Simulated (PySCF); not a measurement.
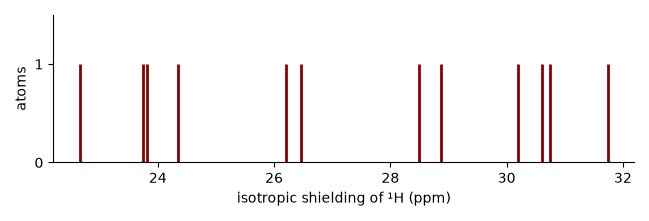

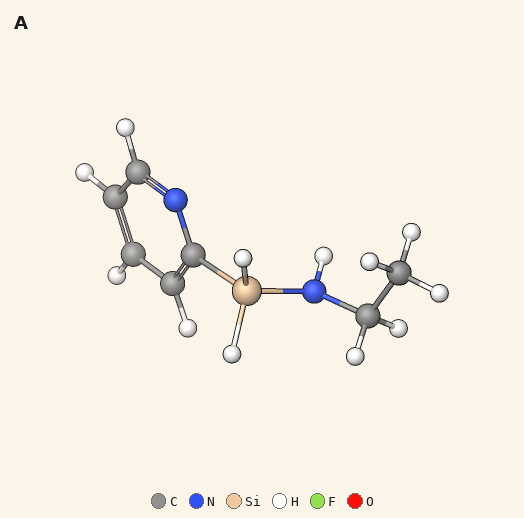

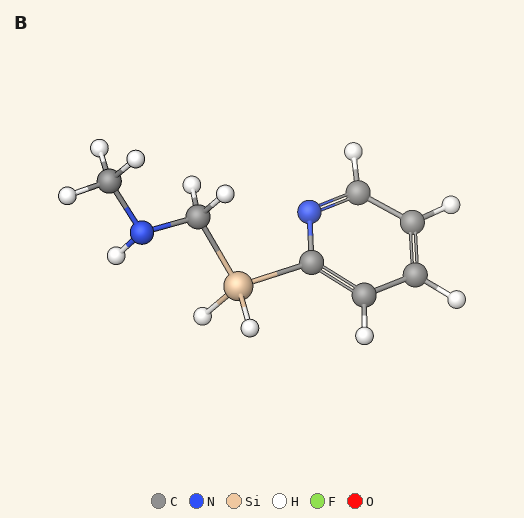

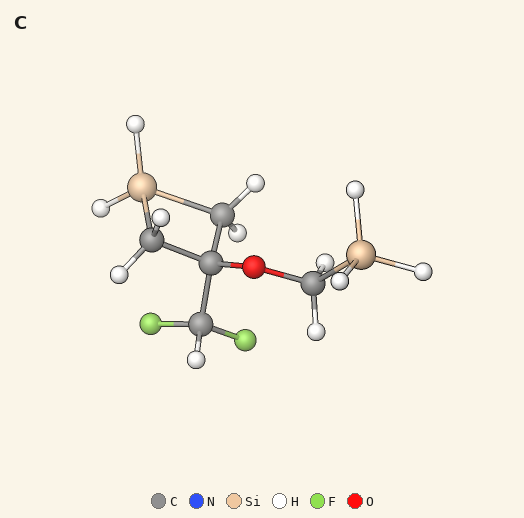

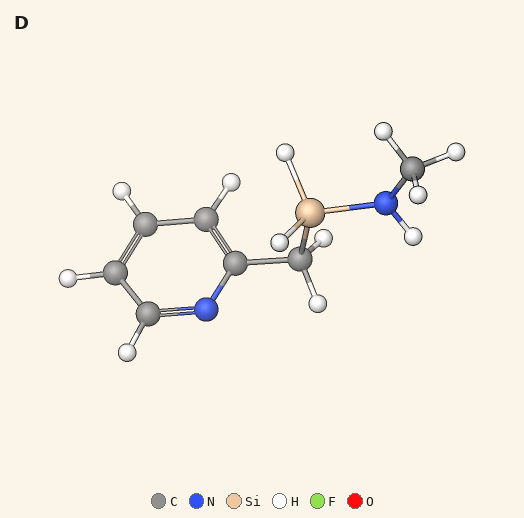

The sticks are computed shieldings of one of the molecules, for one fixed geometry (GFN2-xTB) with near-equal lines merged to their mean. Low shielding means a high chemical shift. Method: GIAO PBE0/pcSseg-1 NMR shielding, non-relativistic, gas phase (PySCF 2.14.0).

**Which molecule gives this pattern?**

A, `CCN[SiH2]c1ccccn1`. Its 12 H atoms give lines at 22.65, 23.75, 23.82, 24.35, 26.20, 26.46, 28.48, 28.87, 30.20, 30.61, 30.75, 31.74 ppm.

The geometry is semi-empirical. Around Si such bond lengths and angles can be off by a tenth of an ångström or more and by several degrees, and values that hang on the shape move with them.

Cost: 4 timed runs behind this (PBE0/pcSseg-1 NMR shielding; inputs of 22 atoms) took 1.7 to 2.2 min of wall time each, on one thread of Arm Neoverse N1. The hosts were shared, so the times are rough.
